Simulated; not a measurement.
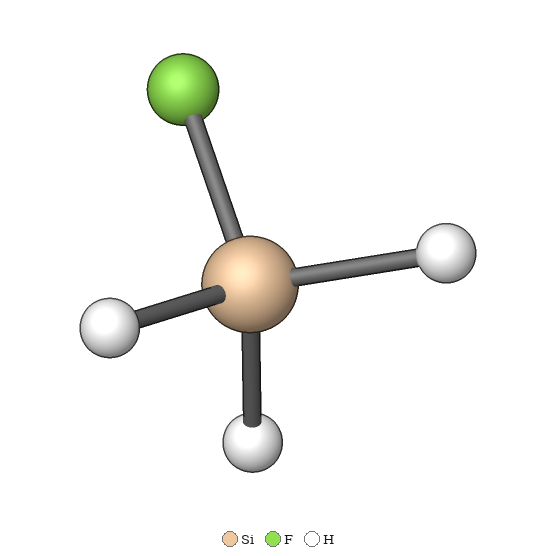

Sticks follow a distance rule. Harmonic vibrations computed with RKS PBE0-D4/def2-TZVP at a stationary point of the same level.

Is this a minimum or a saddle point?

Answer. A minimum: no imaginary frequency, and the lowest mode lies at 723 cm⁻¹.

How many vibrational modes are there, and where do they lie?

Answer. 9 modes: 723, 723, 880, 956, 956, 987, 2248, 2256, 2256 cm⁻¹.

The PBE0-D4/def2-TZVP vibrational analysis behind this (5 atoms in its input) took 9 s of wall time on 2 threads (processor not recorded). The program was a development build.
